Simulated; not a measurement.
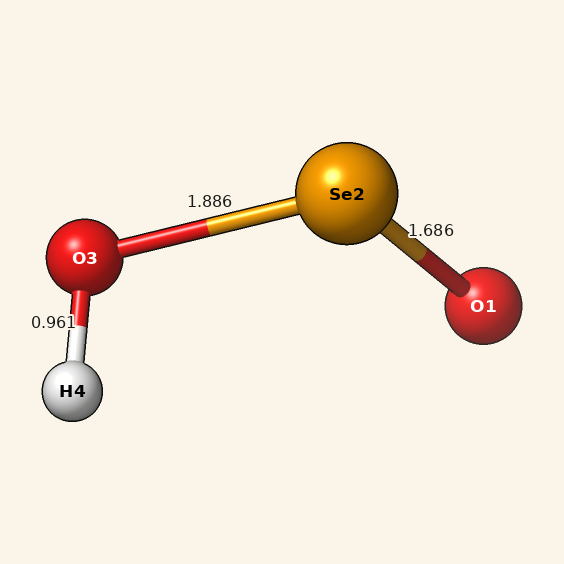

The numbers beside the sticks are distances in Å. Sticks don't show bond order. The species has charge −1 and is a spin singlet. The computed structure is the end point of a PBE0-D4/def2-TZVPD optimisation. No frequency run is at hand to confirm it as a minimum.

Q: Assign a bond order to each marked bond.

A: O1–Se2 single; Se2–O3 single; O3–H4 single. This is one Lewis structure.

Q: Write the SMILES.

A: [O-][Se]O

Cost: the PBE0-D4/def2-TZVPD relaxation behind this (4 atoms in its input) took 74 s on 2 threads of Arm Neoverse V1. The host was shared, and the program was a development build.
